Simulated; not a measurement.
# YbNi3 (AuCu3 type): the equilibrium volume

Aim: the volume at which the pressure of YbNi3 (AuCu3 type) vanishes. This structure was made by substitution into a known type, so it needn't be the compound's stable form.

Method: DFT PBE+U (U_eff = 6 eV on Yb 4f), scalar-relativistic, plane waves, PAW.

2 further runs of the same task are left out: 2 that didn't finish. Runs told in other sessions of the task aren't counted.

## (1) The system as given

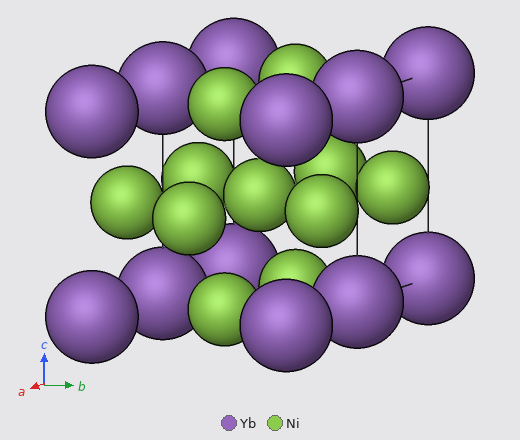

Start, viewed slightly off an axis; ytterbium purple, nickel green. 2×1×1 cells are drawn. Atoms on the faces are drawn again on the opposite ones.

Structure file:

```cif
data_structure
_symmetry_space_group_name_H-M 'Pm-3m'
_symmetry_Int_Tables_number 221
_cell_length_a 4.0141
_cell_length_b 4.0141
_cell_length_c 4.0141
_cell_angle_alpha 90.000
_cell_angle_beta 90.000
_cell_angle_gamma 90.000
_cell_volume 64.68
loop_
_atom_site_label
_atom_site_type_symbol
_atom_site_symmetry_multiplicity
_atom_site_Wyckoff_symbol
_atom_site_fract_x
_atom_site_fract_y
_atom_site_fract_z
_atom_site_occupancy
Yb1 Yb 1 a 0.00000 0.00000 0.00000 1
Ni1 Ni 3 c 0.00000 0.50000 0.50000 1
```

Starting moments: Ni 0.80 μB.

## (2) A coarse mesh, to find the state of the open shells

Input file input.yaml:

```yaml
crystal:
  lattice:
    - [4.0141167871, 0.0, 0.0]
    - [0.0, 4.0141167871, 0.0]
    - [0.0, 0.0, 4.0141167871]
  atoms:
    - { symbol: Yb, position: [0.0, 0.0, 0.0] }
    - { symbol: Ni, position: [0.0, 0.5, 0.5], spin: 0.8 }
    - { symbol: Ni, position: [0.5, 0.5, 0.0], spin: 0.8 }
    - { symbol: Ni, position: [0.5, 0.0, 0.5], spin: 0.8 }
basis:
  ecutwfc: 420
  ecutrho_ratio: 4
kpoints:
  mp_grid: { grid: [4, 4, 4] }
hamiltonian:
  xc: pbe
  hubbard: { sites: [{ species: Yb, l: f, u_eff: 6.0 }] }
scf:
  occupations: { method: gaussian, width: 0.05 }
output:
  forces: true
  stress: true
  eigenvalues: true
  populations: true
  hubbard: { sites: [{ species: Yb, l: f }] }
magnetization:
  spin_polarized: true
```

Launch:

```
$ dft run input.yaml --threads 2 --pin off --max-ram 2662MiB --backend cpu --events-out ev --progress --plain --runs-dir out
```

The program printed, shortened:

```text
Warning: RAYON_NUM_THREADS=2 ignored (pool sized by the plan → 2); use --threads N
Yb: projections on atomic orbitals take those of the free atom [Kr 4d10] 4f14 5s2 5p6 5d0 6s2, of charge +0.00 (hamiltonian.pseudopotentials.projection_atoms); the dataset's partial waves leave at most 1.5e-4 of an orbital's norm unspanned inside its sphere
Ni: projections on atomic orbitals take those of the free atom [Ne] 3s2 3p6 3d8 4s2, of charge +0.00 (hamiltonian.pseudopotentials.projection_atoms); the dataset's partial waves leave at most 1.6e-6 of an orbital's norm unspanned inside its sphere
[...]
Pseudopotentials: kind: paw
Pseudopotential: Yb, paw, valence charge 24, recommended cutoff 420 eV (normal), Yb.paw
Pseudopotential: Ni, paw, valence charge 18, recommended cutoff 420 eV (normal), Ni.paw
Functional definition: PBE
[...]
Crystal: 4 atoms, lattice volume = 64.680 Å³
Basis set: ecut = 420 eV, 1237 PW (Γ), exchange–correlation on 54×54×54 points (8 copies of the dense FFT grid, shifted against one another)
Bands: 49, of which v1, the nominal top of the filled ones, is band 39 counted from 1 (38 counted from 0)
Symmetry: 48 space group operations
Space group: Pm-3m (ITA 221), of the structure as read, at distance tolerance 4.0e-5 Å
Magnetic group: BNS 221.92 (UNI 1594), of the structure as read, at distance tolerance 4.0e-5 Å
k-points: 10 of 64
[...]
Starting moments: Σ|m| = 2.4 μB on 3 of 4 sites
[...]
Free energy (F): -31313.150289 eV
[...]
E sigma→0 (E₀):  -31313.147381 eV
Entropy (-TS):   -0.005817 eV (-1.454 meV/atom)
Fermi energy:    14.157518 eV
[...]
--- Forces (eV/Å), atoms counted from 1 ---
  atom   1  Yb     0.00000000     0.00000000     0.00000000
  atom   2  Ni     0.00000000    -0.00000000     0.00000000
  atom   3  Ni     0.00000000    -0.00000000     0.00000000
  atom   4  Ni     0.00000000    -0.00000000    -0.00000000
[...]
--- Stress (GPa, compression-positive) ---
       -9.100564      -0.000000       0.000000
        0.000000      -9.100564       0.000000
       -0.000000       0.000000      -9.100564
  P = ⅓ Tr σ = -9.1006 GPa (-91.006 kbar)
--- Band table (eV; the first three rows and the last of 20) ---
[...]
Occupation matrices written to <dir>
--- Löwdin populations: 4 sites ---
  site symbol       q [e]    m [muB]
     0     Yb     24.8151    -0.1260
     1     Ni     17.5812     0.3614
     2     Ni     17.5812     0.3614
     3     Ni     17.5812     0.3614
  spilling = 0.005659 (of n_electrons = 78.000000)
--- Occupation matrices: 1 shell (run DFT+U table (all-electron-ortho-atomic); ε = 5.94e-4) ---
  Yb0 f_4F: site group Oh (m-3m)
  Yb0 f_4F up     Tr n = 6.9417  λ = 0.987 0.987 0.987 0.995 0.996 0.996 0.996  [3× z3 0.33 (T1u 1.00) T1u(1.00) | xyz 1.00 (A2u 1.00) A2u(1.00) | 3× z(x2-y2) 0.33 (T2u 1.00) T2u(1.00)]
  Yb0 f_4F dn     Tr n = 6.9405  λ = 0.987 0.987 0.987 0.994 0.994 0.994 0.995  [3× z3 0.33 (T1u 1.00) T1u(1.00) | 4× z(x2-y2) 0.25 (T2u 0.75) T2u(0.75)]
  Tr n, λ and their labels are of the run-group-symmetrised matrices; stabiliser: 48 of 96 elements of G0×{1,Θ} (closed), max defect 5.7e-15 at τ = 1.3e-4
```

It took 35 s on 2 threads of Arm Neoverse V1, shared host; peak memory 0.41 GiB.

Result: volume 16.170 Å³/atom, pressure -9.10 GPa, no gap, spin moments in the atoms' spheres Ni 0.36 μB.

## (3) The same volume on a finer mesh (PBE+U, 6×6×6 mesh)

input.yaml: that of step 2 with these lines changed.

```diff
@@ -14,3 +14,3 @@
 kpoints:
-  mp_grid: { grid: [4, 4, 4] }
+  mp_grid: { grid: [6, 6, 6] }
 hamiltonian:
@@ -20,2 +20,3 @@
   occupations: { method: gaussian, width: 0.05 }
+  lower_state_search: "off"
 output:
@@ -28 +29,7 @@
   spin_polarized: true
+checkpoint:
+  read: start.run
+  write: ck
+  compress: false
+  write_wavefunctions: false
+  write_every: 100000
```

start.run holds the state that an earlier run reached from these same starting moments.

Launch:

```
$ dft run input.yaml --threads 2 --pin off --max-ram 2662MiB --backend cpu --events-out ev --progress --plain --runs-dir out
```

The program printed, shortened:

```text
Warning: RAYON_NUM_THREADS=2 ignored (pool sized by the plan → 2); use --threads N
Yb: projections on atomic orbitals take those of the free atom [Kr 4d10] 4f14 5s2 5p6 5d0 6s2, of charge +0.00 (hamiltonian.pseudopotentials.projection_atoms); the dataset's partial waves leave at most 1.5e-4 of an orbital's norm unspanned inside its sphere
Ni: projections on atomic orbitals take those of the free atom [Ne] 3s2 3p6 3d8 4s2, of charge +0.00 (hamiltonian.pseudopotentials.projection_atoms); the dataset's partial waves leave at most 1.6e-6 of an orbital's norm unspanned inside its sphere
[...]
[... 4 set-up lines as earlier in the session ...]
[...]
Crystal: 4 atoms, lattice volume = 64.680 Å³
[...]
        0.000000      -8.827677       0.000000
        0.000000       0.000000      -8.827677
  P = ⅓ Tr σ = -8.8277 GPa (-88.277 kbar)
--- Band table (eV; the first three rows and the last of 40) ---
[...]
Occupation matrices written to <dir>
--- Löwdin populations: 4 sites ---
  site symbol       q [e]    m [muB]
     0     Yb     24.8538    -0.0379
     1     Ni     17.5686     0.4357
     2     Ni     17.5686     0.4357
     3     Ni     17.5686     0.4357
  spilling = 0.005646 (of n_electrons = 78.000000)
--- Occupation matrices: 1 shell (run DFT+U table (all-electron-ortho-atomic); ε = 4.96e-4) ---
  Yb0 f_4F: site group Oh (m-3m)
  Yb0 f_4F up     Tr n = 6.9546  λ = 0.991 0.991 0.991 0.995 0.995 0.995 0.995  [3× z3 0.33 (T1u 1.00) T1u(1.00) | 4× z(x2-y2) 0.25 (T2u 0.75) T2u(0.75)]
  Yb0 f_4F dn     Tr n = 6.9214  λ = 0.984 0.984 0.984 0.991 0.993 0.993 0.993  [3× z3 0.33 (T1u 1.00) T1u(1.00) | xyz 1.00 (A2u 1.00) A2u(1.00) | 3× z(x2-y2) 0.33 (T2u 1.00) T2u(1.00)]
  Tr n, λ and their labels are of the run-group-symmetrised matrices; stabiliser: 48 of 96 elements of G0×{1,Θ} (closed), max defect 5.7e-15 at τ = 1.1e-4
```

Wall time 8.8 s (2 threads of Arm Neoverse V1, shared host); peak memory 0.47 GiB.

In short: volume 16.170 Å³/atom, pressure -8.83 GPa, metallic, spin moments in the atoms' spheres Ni 0.44 μB.

## (4) Next volume: 15.218 Å³/atom (PBE+U, 6×6×6 mesh)

Input file input.yaml:

```yaml
crystal:
  lattice:
    - [3.933774287, 0.0, 0.0]
    - [0.0, 3.933774287, 0.0]
    - [0.0, 0.0, 3.933774287]
  atoms:
    - { symbol: Yb, position: [0.0, 0.0, 0.0] }
    - { symbol: Ni, position: [0.0, 0.5, 0.5], spin: 0.48 }
    - { symbol: Ni, position: [0.5, 0.5, 0.0], spin: 0.48 }
    - { symbol: Ni, position: [0.5, 0.0, 0.5], spin: 0.48 }
basis:
  ecutwfc: 420
  ecutrho_ratio: 4
kpoints:
  mp_grid: { grid: [6, 6, 6] }
hamiltonian:
  xc: pbe
  hubbard:
    sites:
      - { species: Yb, l: f, u_eff: 6.0, starting_ns: start.occupation_matrices }
    ns_hold: { iters: 6 }
scf:
  occupations: { method: gaussian, width: 0.05 }
  lower_state_search: "off"
output:
  forces: true
  stress: true
  eigenvalues: true
  populations: true
  hubbard: { sites: [{ species: Yb, l: f }] }
magnetization:
  spin_polarized: true
```

start.occupation_matrices holds the open shells' occupation matrices from the neighbouring geometry.

Launch:

```
$ dft run input.yaml --threads 2 --pin off --max-ram 2662MiB --backend cpu --events-out ev --progress --plain --runs-dir out
```

The program printed:

```text
Warning: RAYON_NUM_THREADS=2 ignored (pool sized by the plan → 2); use --threads N
Yb: projections on atomic orbitals take those of the free atom [Kr 4d10] 4f14 5s2 5p6 5d0 6s2, of charge +0.00 (hamiltonian.pseudopotentials.projection_atoms); the dataset's partial waves leave at most 1.5e-4 of an orbital's norm unspanned inside its sphere
Ni: projections on atomic orbitals take those of the free atom [Ne] 3s2 3p6 3d8 4s2, of charge +0.00 (hamiltonian.pseudopotentials.projection_atoms); the dataset's partial waves leave at most 1.6e-6 of an orbital's norm unspanned inside its sphere
hamiltonian.hubbard.sites[].starting_ns: atoms 0 take their starting occupation matrices from start.occupation_matrices, whose run converged (SHA-256 )
Engine: dft, aarch64-unknown-linux-gnu
[... 4 set-up lines as earlier in the session ...]
  parameter kappa = 0.804
  parameter beta = 0.06672455060314922
  exchange = pbe_x(kappa = kappa, mu = beta*pi^2/3)
  correlation = pbe_c(beta = beta)
Crystal: 4 atoms, lattice volume = 60.874 Å³
Basis set: ecut = 420 eV, 1213 PW (Γ), exchange–correlation on 54×54×54 points (8 copies of the dense FFT grid, shifted against one another)
Bands: 48, of which v1, the nominal top of the filled ones, is band 39 counted from 1 (38 counted from 0)
[... 1 set-up line as earlier in the session ...]
Space group: Pm-3m (ITA 221), of the structure as read, at distance tolerance 3.9e-5 Å
Magnetic group: BNS 221.92 (UNI 1594), of the structure as read, at distance tolerance 3.9e-5 Å
k-points: 20 of 216
Non-local potential: Yb, projectors of the file, l = 0: 3, l = 1: 2, l = 2: 2, l = 3: 3
Non-local potential: Ni, projectors of the file, l = 0: 3, l = 1: 2, l = 2: 3, l = 3: 1
PAW form: soft (Blöchl's): semilocal exchange-correlation on the pseudo side does not see the compensation charge
PAW one-centre angular grid: Yb, 590 points (default); XC on 64 Gauss nodes
PAW one-centre angular grid: Ni, 590 points (default); XC on 64 Gauss nodes
Initial density: superposition of atomic densities (chi_scale 0.1, normalization cell)
Starting moments: Σ|m| = 1.44 μB on 3 of 4 sites
Initial wavefunctions: pseudopotential atomic-orbital guess
Functional: x = pbe(κ = 0.804, μ = 0.2195149727645171), c = pbe(β = 0.06672455060314922)
SCF iter   1: F=—  HF=-31314.355134 eV  |F-HF|=—  |Δ(HF+E_count)|=         —  Δρ=1.44e-1 (↑6.33e-2 ↓1.44e-1)  dr2=2.26e1  dr2_m=9.56e-1  M=0.451 μB ∫|m|=0.622 μB  β_m=0.30  ethr=3.10e-3  ⟨swp⟩=5.7  Hψ=8009  notcnv=0  defer=9
preconditioner: auto → Kerker (q_TF=auto, 2.843 Å⁻¹)  [metal: Δε(μ)=0.008 eV  Ē_g=8.820 eV  σ=0.050 eV  W_gap=0.09  n_scr=26 (ndim 8)  ℏωp=34.3 eV  f_vac=0.000  D(μ)=15.38/eV (n_scr^D=304)]
spin=Collinear: Kerker preconditioning applied to the charge; magnetization (m = ρ↑ − ρ↓) channel mixes plain (no charge-response kernel on spin).
SCF iter   2: F=—  HF=-31315.735361 eV  |F-HF|=—  |Δ(HF+E_count)|=    1.38e0  Δρ=8.56e-2 (↑5.52e-2 ↓8.56e-2)  dr2=7.89e0  dr2_m=1.60e-1  M=1.361 μB ∫|m|=1.406 μB  β_m=1.00  ethr=3.10e-3  ⟨swp⟩=3.3  Hψ=4917  notcnv=0  defer=137
SCF iter   3: F=—  HF=-31313.343489 eV  |F-HF|=—  |Δ(HF+E_count)|=    2.39e0  Δρ=2.39e-2 (↑2.06e-2 ↓2.39e-2)  dr2=6.73e-1  dr2_m=3.34e-2  M=1.053 μB ∫|m|=1.217 μB  β_m=0.30  ethr=3.10e-3  ⟨swp⟩=3.2  Hψ=4016  notcnv=0  defer=143
SCF iter   4: F=—  HF=-31313.302273 eV  |F-HF|=—  |Δ(HF+E_count)|=   4.12e-2  Δρ=2.36e-2 (↑8.73e-3 ↓2.36e-2)  dr2=4.69e-1  dr2_m=6.52e-2  M=0.959 μB ∫|m|=1.142 μB  β_m=0.30  ethr=8.62e-4  ⟨swp⟩=3.0  Hψ=3758  notcnv=0  defer=138
SCF iter   5: F=—  HF=-31313.279431 eV  |F-HF|=—  |Δ(HF+E_count)|=   2.28e-2  Δρ=8.31e-3 (↑4.43e-3 ↓8.31e-3)  dr2=4.97e-2  dr2_m=9.34e-3  M=1.057 μB ∫|m|=1.244 μB  β_m=1.00  ethr=6.01e-4  ⟨swp⟩=2.4  Hψ=2859  notcnv=0  defer=134
SCF iter   6: F=—  HF=-31313.287469 eV  |F-HF|=—  |Δ(HF+E_count)|=   8.04e-3  Δρ=1.65e-2 (↑6.40e-3 ↓1.65e-2)  dr2=2.74e-1  dr2_m=2.01e-2  M=1.137 μB ∫|m|=1.355 μB  β_m=1.00  ethr=6.37e-5  ⟨swp⟩=3.0  Hψ=4276  notcnv=0  defer=134
SCF iter   7: F=—  HF=-31313.259205 eV  |F-HF|=—  |Δ(HF+E_count)|=   2.83e-2  Δρ=5.16e-3 (↑5.16e-3 ↓4.99e-3)  dr2=6.54e-2  dr2_m=7.41e-5  M=1.124 μB ∫|m|=1.366 μB  β_m=0.30  ethr=6.37e-5  ⟨swp⟩=2.2  Hψ=3415  notcnv=0  defer=138
Mixer restart at iter 7: flushing history
SCF iter   8: F=—  HF=-31313.256054 eV  |F-HF|=—  |Δ(HF+E_count)|=         —  Δρ=1.57e-3 (↑1.57e-3 ↓1.31e-3)  dr2=2.53e-3  dr2_m=6.18e-4  M=1.100 μB ∫|m|=1.354 μB  β_m=0.30  ethr=6.37e-5  ⟨swp⟩=2.1  Hψ=2351  notcnv=0  defer=138
Mixer restart at iter 8: flushing history
spin-set hold released at iteration 8 (site moments contracting): the magnetisation degrees of freedom join the quasi-Newton model from the next iteration; the mixer history was flushed
[... 1 line left out ...]
SCF iter  10: F=—  HF=-31313.260650 eV  |F-HF|=—  |Δ(HF+E_count)|=   3.26e-4  Δρ=1.06e-3 (↑7.66e-4 ↓1.06e-3)  dr2=1.21e-3  dr2_m=1.47e-4  M=1.107 μB ∫|m|=1.369 μB  β_m=0.18  ethr=3.24e-6  ⟨swp⟩=2.8  Hψ=3597  notcnv=0  defer=138
SCF iter  11: F=—  HF=-31313.262042 eV  |F-HF|=—  |Δ(HF+E_count)|=   1.39e-3  Δρ=9.51e-4 (↑5.36e-4 ↓9.51e-4)  dr2=5.39e-4  dr2_m=1.03e-4  M=1.102 μB ∫|m|=1.371 μB  β_m=0.27  ethr=1.55e-6  ⟨swp⟩=2.1  Hψ=2851  notcnv=0  defer=138
SCF iter  12: F=—  HF=-31313.262903 eV  |F-HF|=—  |Δ(HF+E_count)|=   8.61e-4  Δρ=9.07e-4 (↑7.01e-4 ↓9.07e-4)  dr2=3.31e-4  dr2_m=2.89e-4  M=1.112 μB ∫|m|=1.393 μB  β_m=0.41  ethr=6.92e-7  ⟨swp⟩=2.2  Hψ=3368  notcnv=0  defer=138
SCF iter  13: F=—  HF=-31313.262942 eV  |F-HF|=—  |Δ(HF+E_count)|=   3.86e-5  Δρ=9.98e-4 (↑3.81e-4 ↓9.98e-4)  dr2=4.26e-4  dr2_m=2.01e-4  M=1.120 μB ∫|m|=1.404 μB  β_m=0.70  ethr=4.25e-7  ⟨swp⟩=2.1  Hψ=3009  notcnv=0  defer=138
SCF iter  14: F=—  HF=-31313.263031 eV  |F-HF|=—  |Δ(HF+E_count)|=   8.86e-5  Δρ=8.81e-4 (↑2.90e-4 ↓8.81e-4)  dr2=6.29e-4  dr2_m=6.79e-5  M=1.129 μB ∫|m|=1.421 μB  β_m=0.65  ethr=4.25e-7  ⟨swp⟩=2.1  Hψ=2761  notcnv=0  defer=138
SCF iter  15: F=—  HF=-31313.262976 eV  |F-HF|=—  |Δ(HF+E_count)|=   5.47e-5  Δρ=8.60e-5 (↑7.05e-5 ↓8.60e-5)  dr2=7.88e-6  dr2_m=4.91e-7  M=1.127 μB ∫|m|=1.422 μB  β_m=0.83  ethr=4.25e-7  ⟨swp⟩=2.2  Hψ=2754  notcnv=0  defer=138
SCF iter  16: F=—  HF=-31313.262978 eV  |F-HF|=—  |Δ(HF+E_count)|=   2.44e-6  Δρ=6.70e-5 (↑2.40e-5 ↓6.70e-5)  dr2=2.89e-6  dr2_m=3.87e-7  M=1.128 μB ∫|m|=1.423 μB  β_m=0.91  ethr=1.01e-8  ⟨swp⟩=2.1  Hψ=3142  notcnv=0  defer=138
SCF iter  17: F=—  HF=-31313.262978 eV  |F-HF|=—  |Δ(HF+E_count)|=   3.25e-8  Δρ=3.74e-5 (↑1.90e-5 ↓3.74e-5)  dr2=1.14e-6  dr2_m=6.37e-8  M=1.128 μB ∫|m|=1.423 μB  β_m=0.94  ethr=3.70e-9  ⟨swp⟩=1.4  Hψ=1878  notcnv=0  defer=138
SCF iter  18: F=—  HF=-31313.262978 eV  |F-HF|=—  |Δ(HF+E_count)|=   1.33e-7  Δρ=7.31e-6 (↑6.67e-6 ↓7.31e-6)  dr2=9.52e-8  dr2_m=3.00e-9  M=1.128 μB ∫|m|=1.423 μB  β_m=0.73  ethr=1.28e-10  ⟨swp⟩=10.9  Hψ=11362  notcnv=0
SCF iter  19: F=-31313.262978 eV  HF=-31313.262978 eV  |F-HF|=9.86e-10  |Δ(HF+E_count)|=   2.20e-8  Δρ=1.32e-6 (↑1.32e-6 ↓1.07e-6)  dr2=1.55e-9  dr2_m=9.43e-11  M=1.128 μB ∫|m|=1.423 μB  ethr=1.22e-10  ⟨swp⟩=4.9  Hψ=6576  notcnv=0
SCF 1 converged in 19 iterations: F = -31313.262978 eV  dr2 = 1.55e-9
SCF converged after 19 iterations
Magnetization: 1.1280 μB (39.5640 up, 38.4360 down)
Absolute magnetization: 1.4279 μB (∫|ρ↑−ρ↓|, with the PAW one-centre terms)
Spin contamination: 0.0219 ħ² per cell (⟨S²⟩ above its minimum at these occupations)
Per-site moments (μB) at R_I (Å): [(0.00815200585308339, 1.1474093705229276), (0.4079788235908121, 1.1474093705229276), (0.40797882359081195, 1.1474093705229276), (0.4079788235908126, 1.1474093705229276)]
Free energy (F): -31313.262978 eV
Harris-Foulkes:  -31313.262978 eV  (|F-HF|=9.86e-10)
Internal energy: -31313.255880 eV  (E = F + TS)
E sigma→0 (E₀):  -31313.259429 eV
Entropy (-TS):   -0.007099 eV (-1.775 meV/atom)
Fermi energy:    15.235946 eV
--- Per-component energies (eV) ---
  E_band       = -849.580572
  E_kinetic    = 1209.680132
  E_local      = -16419.285436  (includes V_loc(G=0)·N_el)
  E_nonlocal   = 2472.843636
  E_hartree    = 6973.695231
  E_xc         = -416.195367
  E_vxc        = -529.265659  (∫ρ·V_xc dr)
  E_hubbard    = 0.416298  (on-site DFT+U / exact-exchange correction)
  E_vhub       = -40.745857  (the Hubbard potential's part of the band-sum identity)
  E_paw        = -12259.544281  (= ΣΔE_a)
  E_vpaw       = -1490.193185  (= ΣTr[D̂ρ^β])
  E_aug_tail   = 0.001493  (compensation charges beyond the density's cutoff)
  E_ewald      = -12874.867586
  E_smearing   = -0.007099  (= −TS)
  E_closure    = 0.000000  (closes the sum)
  Σ components = -31313.262978   (vs F -31313.262978, Δ=0.00e0)
--- Specified on-site occupations, and those of the state reported ---
  electrons in the specified blocks: 13.8759 specified, 13.8595 found
  site 0 (l=f) ↓: largest change of an orbital's occupation 0.0025; electrons 6.9214 specified, 6.9134 found; spectral distance 0.0046
  site 0 (l=f) ↑: largest change of an orbital's occupation 0.0024; electrons 6.9546 specified, 6.9461 found; spectral distance 0.0042
--- Forces (eV/Å), atoms counted from 1 ---
  atom   1  Yb    -0.00000000     0.00000000     0.00000000
  atom   2  Ni     0.00000000    -0.00000000     0.00000000
  atom   3  Ni     0.00000000    -0.00000000    -0.00000000
  atom   4  Ni     0.00000000    -0.00000000    -0.00000000
  max |Σ_I F_I| component: 2.16e-28 eV/Å
--- Stress (GPa, compression-positive) ---
       -4.702306       0.000000       0.000000
        0.000000      -4.702306       0.000000
       -0.000000       0.000000      -4.702306
  P = ⅓ Tr σ = -4.7023 GPa (-47.023 kbar)
--- Band table (eV; the first three rows and the last of 40) ---
  k-point 0 ↑: bands = ["-87.5286", "-87.5218", "-87.5218", "-47.9949", "-47.9949", "-47.9949", "-47.8925", "-47.8925", "-47.8925", "-47.8915", "-47.8915", "-47.8915", "-33.9049", "-6.4331", "-6.4331", "-6.4331", "8.4528", "12.1405", "12.1405", "12.5345", "12.6969", "12.6969", "12.6969", "14.0367", "14.0367", "14.0367", "14.2890", "14.2890", "14.2890", "14.2973", "14.2973", "14.2973", "14.3759", "14.6518", "14.6518", "14.8632", "14.9200", "14.9200", "14.9200", "18.5468", "18.5468", "18.6204", "18.6204", "18.6204", "22.6941", "22.6941", "22.6941", "24.6064"]
[... 3 lines left out ...]
Occupation matrices written to <dir>
--- Löwdin populations: 4 sites ---
  site symbol       q [e]    m [muB]
     0     Yb     24.9084    -0.0456
     1     Ni     17.5529     0.4050
     2     Ni     17.5529     0.4050
     3     Ni     17.5529     0.4050
  spilling = 0.005550 (of n_electrons = 78.000000)
--- Occupation matrices: 1 shell (run DFT+U table (all-electron-ortho-atomic); ε = 4.59e-4) ---
  Yb0 f_4F: site group Oh (m-3m)
  Yb0 f_4F up     Tr n = 6.9461  λ = 0.989 0.989 0.989 0.994 0.995 0.995 0.995  [3× z3 0.33 (T1u 1.00) T1u(1.00) | xyz 1.00 (A2u 1.00) A2u(1.00) | 3× z(x2-y2) 0.33 (T2u 1.00) T2u(1.00)]
  Yb0 f_4F dn     Tr n = 6.9134  λ = 0.982 0.982 0.982 0.992 0.992 0.992 0.992  [3× z3 0.33 (T1u 1.00) T1u(1.00) | xyz 1.00 (A2u 1.00) A2u(1.00) | 3× z(x2-y2) 0.33 (T2u 1.00) T2u(1.00)]
  specified occupation → Yb0 f_4F up: matrix, ‖Δ‖_F = 0.0042, Tr Δ = +0.0085, displaced = 0.0042, d_λ = 0.0042; orbital distance = 0.0000
  specified occupation → Yb0 f_4F dn: matrix, ‖Δ‖_F = 0.0046, Tr Δ = +0.0080, displaced = 0.0050, d_λ = 0.0046; orbital distance = 0.0000
  Tr n, λ and their labels are of the run-group-symmetrised matrices; stabiliser: 48 of 96 elements of G0×{1,Θ} (closed), max defect 5.6e-15 at τ = 9.7e-5
```

Wall time 11 s (2 threads of Arm Neoverse V1, shared host); peak memory 0.45 GiB.

Read off: volume 15.218 Å³/atom, pressure -4.70 GPa, metallic, spin moments in the atoms' spheres Ni 0.41 μB.

(Part 1 of 2 ends here.)
